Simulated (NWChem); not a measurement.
# CH3F3Si (methyltrifluorosilane): revTPSS/6-31G

What is the energy change on altering one bond length of CH3F3Si (methyltrifluorosilane) at revTPSS/6-31G? 

Program for the calculation: NWChem 7.3.0.

2 further runs of the same task are left out: 2 set aside as unsound or not needed.

### Step 1. The system as given

The species is CH3F3Si (8 atoms), meant as a singlet with charge 0. As SMILES, `C[Si](F)(F)F`. The coordinates come from a PBE0-D4/def2-TZVP relaxation.

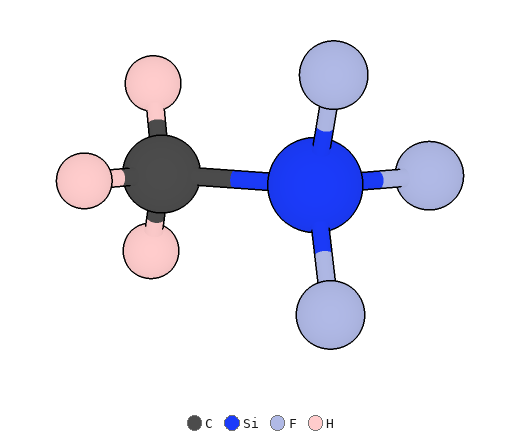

The structure, seen from a chosen angle (carbon dark grey, silicon blue, fluorine light blue, hydrogen pink).

### Step 2. Energy and gradient at revTPSS/6-31G

test.nw

```
start test
title "CH3F3Si gradient"
memory 2200 mb

geometry units angstroms noautoz
  C       -0.805300      -0.182700       0.524000
  Si       0.702800       0.141500      -0.456400
  F        1.973400      -0.547200       0.179200
  F        0.569400      -0.403000      -1.932400
  F        1.014000       1.686000      -0.557800
  H       -1.002200      -1.255200       0.579500
  H       -0.690300       0.199900       1.540100
  H       -1.669800       0.303700       0.067900
end

basis cartesian
  * library 6-31G
end

dft
  xc mgga_x_revtpss mgga_c_revtpss
  grid medium
  print medium
end

task dft gradient
```

On the command line:

```sh
$ nwchem test.nw > test.out
```

What it wrote:

```text
[...]
 Group name             C3
[...]
          Wavefunction type:  closed shell.
          No. of atoms     :     8
          No. of electrons :    50
[...]
          Charge           :     0
          Spin multiplicity:     1
[...]
          AO basis - number of functions:    55
[...]
              XC Information
              --------------
          Using LibXC version      7.1.2
                                    mgga_x_revtpss  1.000
                                    mgga_c_revtpss  1.000
[...]
 d= 0,ls=0.0,diis     1   -628.6271540539 -8.92D+02  3.77D-02  9.21D-01     0.5
[...]
 d= 0,ls=0.0,diis     7   -628.7532748889 -1.79D-07  4.55D-06  1.60D-08     2.1
         Total DFT energy =     -628.753274888894
      One electron energy =    -1396.171086612471
           Coulomb energy =      562.440594843446
    Exchange-Corr. energy =      -58.857220789410
 Nuclear repulsion energy =      263.834437669541
[...]
  wavefunction    = closed shell
[...]
                         DFT ENERGY GRADIENTS
    atom               coordinates                        gradient
                 x          y          z           x          y          z
   1 C       0.000000   0.000000   3.386007    0.000000   0.000000  -0.010707
   2 Si      0.000000   0.000000  -0.067932    0.000000   0.000000  -0.068817
   3 F       2.757374   0.275282  -1.173733   -0.072403  -0.007224   0.029027
   4 F      -1.140285  -2.525597  -1.173733    0.029945   0.066315   0.029027
   5 F      -1.617088   2.250315  -1.173733    0.042458  -0.059091   0.029027
   6 H       1.124903  -1.571412   4.108599   -0.001908   0.002662  -0.002519
   7 H       0.798431   1.759901   4.108599   -0.001352  -0.002984  -0.002519
   8 H      -1.923334  -0.188489   4.108599    0.003260   0.000321  -0.002519
[...]
```

Run time: 3.9 s. Hardware: 1 thread of INTEL XEON PLATINUM 8581C at 2.10GHz (Emerald Rapids), shared host; peak memory 0.11 GiB.

### Step 3. The distorted shape at the same level

sp.nw

```
start sp
title "CH3F3Si"
memory stack 880 mb heap 220 mb global 1100 mb

geometry units angstrom
   zmatrix
     C
     Si 1 r2
     F 2 r3 1 a3
     F 2 r4 3 a4 1 d4
     F 2 r5 3 a5 4 d5
     H 1 r6 2 a6 5 d6
     H 1 r7 6 a7 2 d7
     H 1 r8 7 a8 6 d8
   variables
     r2 1.827746
     r3 1.578835
     a3 111.75967
     r4 1.578877
     a4 107.09199
     d4 -122.69471
     r5 1.578799
     a5 107.09501
     d5 -114.60457
     r6 1.091836
     a6 110.50576
     d6 179.89983
     r7 1.091818
     a7 108.41558
     d7 -121.23316
     r8 1.200952
     a8 108.42554
     d8 117.51919
   end
end

basis "ao basis" cartesian
   * library 6-31G
end

dft
   xc mgga_x_revtpss mgga_c_revtpss
   grid medium
end

task dft gradient
```

On the command line:

```sh
$ nwchem sp.nw > sp.out
```

What it wrote:

```text
[...]
 Group name             Cs
[...]
          Wavefunction type:  closed shell.
          No. of atoms     :     8
          No. of electrons :    50
[...]
          Charge           :     0
          Spin multiplicity:     1
[...]
          AO basis - number of functions:    55
[...]
              XC Information
              --------------
          Using LibXC version      7.1.2
                                    mgga_x_revtpss  1.000
                                    mgga_c_revtpss  1.000
[...]
 d= 0,ls=0.0,diis     1   -628.6214361319 -8.92D+02  3.79D-02  9.22D-01     0.6
[...]
 d= 0,ls=0.0,diis     8   -628.7479659153  5.56D-08  8.76D-06  9.35D-07     3.3
         Total DFT energy =     -628.747965915345
      One electron energy =    -1395.264570521997
           Coulomb energy =      561.969198978276
    Exchange-Corr. energy =      -58.821137198144
 Nuclear repulsion energy =      263.368542826520
[...]
  wavefunction    = closed shell
[...]
                         DFT ENERGY GRADIENTS
    atom               coordinates                        gradient
                 x          y          z           x          y          z
   1 C       0.088101   3.383417   0.000000    0.043672  -0.028536   0.000000
   2 Si      0.002164  -0.069453   0.000000    0.000820  -0.068830   0.000000
   3 F       2.744765  -1.244104   0.000000   -0.072198   0.030676   0.000000
   4 F      -1.410500  -1.140312   2.399862    0.036833   0.028137  -0.062959
   5 F      -1.410500  -1.140312  -2.399862    0.036833   0.028137   0.062959
   6 H       1.072197   4.081735   1.673592    0.000235  -0.003589  -0.003217
   7 H       1.072197   4.081735  -1.673592    0.000235  -0.003589   0.003217
   8 H      -2.017182   4.230922   0.000000   -0.046429   0.017594   0.000000
[...]
```

It took 5.4 s on 1 thread of INTEL XEON PLATINUM 8581C at 2.10GHz (Emerald Rapids), shared host; peak memory 0.11 GiB.

### Step 4. Summary of results

Level: revTPSS/6-31G.

| quantity | value |
| --- | --- |
| first shape: total energy | -628.75327 Eh |
| first shape: dipole moment | 3.03 D |
| first shape: HOMO energy | -9.15 eV |
| first shape: LUMO energy | 0.33 eV |
| first shape: HOMO–LUMO gap | 9.48 eV |
| first shape: largest force on an atom | 4.028 eV/Å |
| distorted shape: total energy | -628.74797 Eh |
| distorted shape: dipole moment | 3.01 D |
| distorted shape: HOMO energy | -9.15 eV |
| distorted shape: LUMO energy | 0.24 eV |
| distorted shape: HOMO–LUMO gap | 9.39 eV |
| distorted shape: largest force on an atom | 4.034 eV/Å |
| energy change with the C1–H8 bond stretched from 1.092 to 1.201 Å | 0.144 eV |

With the C1–H8 bond stretched from 1.092 to 1.201 Å the energy rises by 0.14 eV (13.9 kJ/mol). The first shape isn't relaxed at this level, so the change isn't measured from a minimum. The largest force (first shape) is 4.03 eV/Å: the shape isn't a stationary point for this species at this level.
